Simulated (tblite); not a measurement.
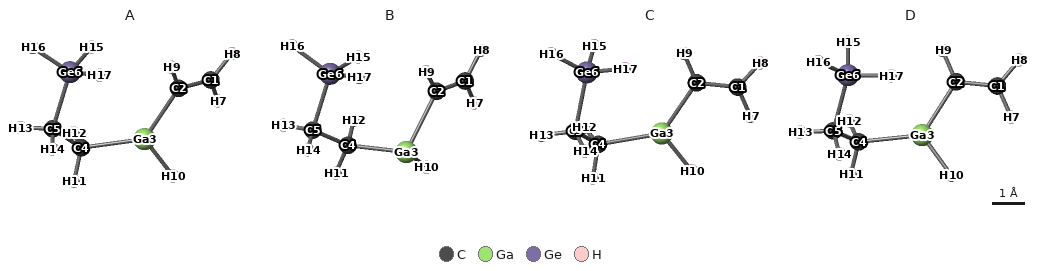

4 geometries from one relaxation of C4H11GaGe, in shuffled order. Style: ball-and-stick. Shown at a tilt.

Method: GFN2-xTB geometry optimisation, gas phase (tblite). 

> Put them in the order of the run, from the start to the converged end.

B, A, C, D. They are steps 0, 40, 127, 187, at +129.5 kJ/mol, +11.0 kJ/mol, +1.78 kJ/mol relative to the last. The largest move after the best rigid fit is that of H9, 1.66 Å. Largest moves by element: H 1.66 Å, Ga 0.93 Å, C 0.71 Å, Ge 0.15 Å. Among the contacts that change: C2–Ga3 2.168 → 2.019 Å, Ga3–Ge6 3.585 → 3.490 Å, Ga3–C4 1.977 → 2.055 Å, Ge6–H15 1.574 → 1.497 Å. Among the angles between lasting bonds that change: C4–Ga3–H10 97.2° → 120.6°, C2–Ga3–C4 108.1° → 128.2°, C2–Ga3–H10 93.2° → 111.2°. After 187 geometry steps the energy has fallen by 129.5 kJ/mol.

Run time: the GFN2-xTB geometry optimisation behind this (17 atoms in its input) took 2.1 s of wall time on one thread of Arm Neoverse N1, with a peak memory of 0.18 GiB. The host was shared with other jobs, which can slow a run.
